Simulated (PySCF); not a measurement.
C4O4, charge −2, SMILES `O=C1C(=O)C([O-])=C1[O-]`.

Level of theory: 6-31G* basis (PySCF), at a geometry from GFN2-xTB. No frequency check shows the geometry to be a minimum. The basis has no diffuse functions, which an anion needs.

The calculation's input:

```python
import numpy as np
from pyscf import gto, scf, dft, mcscf, mrpt
from pyscf.mcscf import avas

def solve(mol, dm0=None, hcore=None):
    mf = scf.ROHF(mol) if mol.spin else scf.RHF(mol)
    mf = mf.density_fit(auxbasis='def2-universal-jkfit')
    mf.conv_tol, mf.max_cycle = 1e-8, 80
    if hcore is not None:
        mf.get_hcore = lambda *args: hcore
    mf.kernel(dm0)
    if not mf.converged:
        mf = mf.newton().run(mf.mo_coeff, mf.mo_occ, max_cycle=30)
    assert mf.converged, 'SCF not converged'
    return mf

mol = gto.M(atom='''
O      1.62627     1.62639     0.00000
C      0.73304     0.73313     0.00000
C     -0.73311     0.73305     0.00000
O     -1.62644     1.62621     0.00000
C     -0.73302    -0.73311     0.00000
O     -1.62626    -1.62638     0.00000
C      0.73313    -0.73302     0.00000
O      1.62639    -1.62626     0.00000
''', basis='6-31g*', charge=-2, spin=0, verbose=4)
mf = solve(mol)
ncas, nel, orbs = avas.avas(mf, ['C 2pz', 'O 2pz'], threshold=0.5, openshell_option=3)
print('active space', nel, ncas)
assert 2 <= ncas <= 10, 'active space too large or empty'
mc = mcscf.CASSCF(mf, ncas, nel)
mc.natorb, mc.max_cycle_macro = True, 60
mc.fix_spin_(ss=mol.spin / 2 * (mol.spin / 2 + 1))
mc.kernel(orbs)
occ = mc.mo_occ[mc.ncore:mc.ncore + ncas]
print('natural occupations', occ.round(4))
e2 = mrpt.NEVPT(mc).kernel()
out = dict(c=mc.mo_coeff[:, mc.ncore:mc.ncore + ncas], occ=occ, e=mc.e_tot, e2=e2, ehf=mf.e_tot, ok=mc.converged, nel=nel, w0=abs(mc.ci).max() ** 2, dm=mc.make_rdm1())
# the other spin state at the same geometry
other = mol.copy().set(spin=2).build()
mo = scf.ROHF(other).density_fit(auxbasis='def2-universal-jkfit').run()
na = (nel + other.spin) // 2
m2 = mcscf.CASSCF(mo, ncas, (na, nel - na))
m2.natorb = True
m2.fix_spin_(ss=other.spin / 2 * (other.spin / 2 + 1))
m2.kernel(mc.mo_coeff)
e2o = mrpt.NEVPT(m2).kernel()
print('other state above this one / eV: CASSCF', (m2.e_tot - mc.e_tot) * 27.211386, 'NEVPT2', (m2.e_tot + e2o - mc.e_tot - e2) * 27.211386)
np.savez('result.npz', eo=m2.e_tot, e2o=e2o, oko=m2.converged, occo=m2.mo_occ[mc.ncore:mc.ncore + ncas], co=m2.mo_coeff[:, mc.ncore:mc.ncore + ncas], **out)
```

Launched as:

```sh
OMP_NUM_THREADS=1 python input.py
```

The run took 27 s on 1 thread of AMD EPYC 9R45 96-Core Processor (Zen 5) (shared host), peak memory 0.31 GiB.

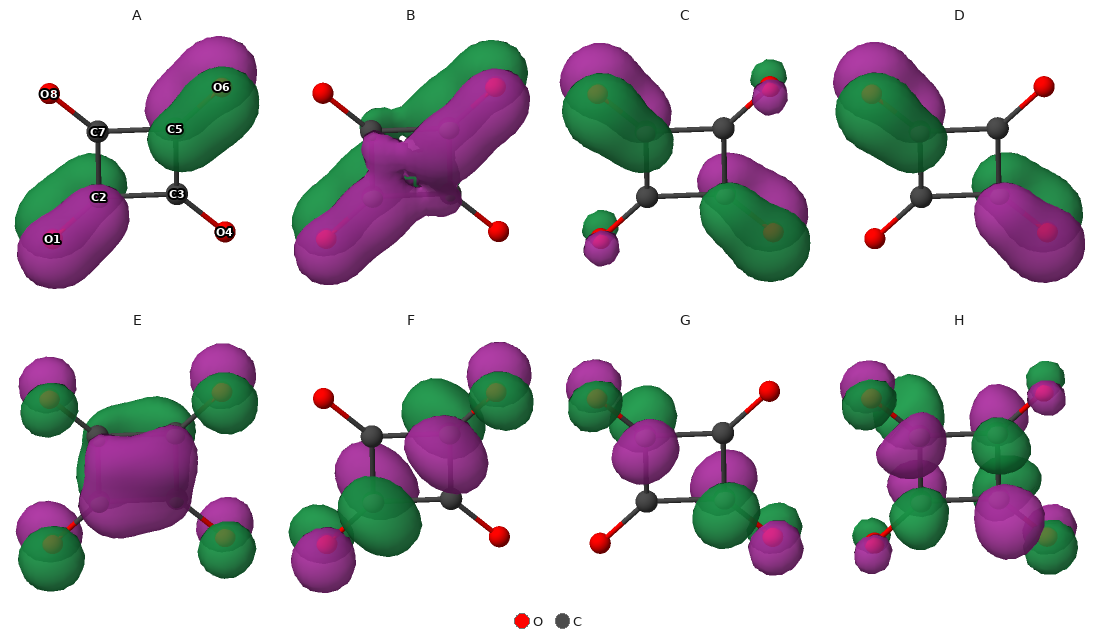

Natural orbitals of the π active space, CASSCF(10,8), triplet state at the geometry of the singlet, in order of falling occupation.

Q: What are the natural occupation numbers?

A: A 2.00, B 2.00, C 1.95, D 1.95, E 1.01, F 1.00, G 0.06, H 0.03.

Q: Where does the lowest triplet lie relative to the singlet, at this geometry and within this active space?

A: 3.73 eV above it by strongly contracted NEVPT2 (+3.15 eV by CASSCF); a small basis tends to put such gaps a few tenths of an eV too high. This is a vertical energy for π states alone; a state that uses lone pairs or σ orbitals may lie lower.
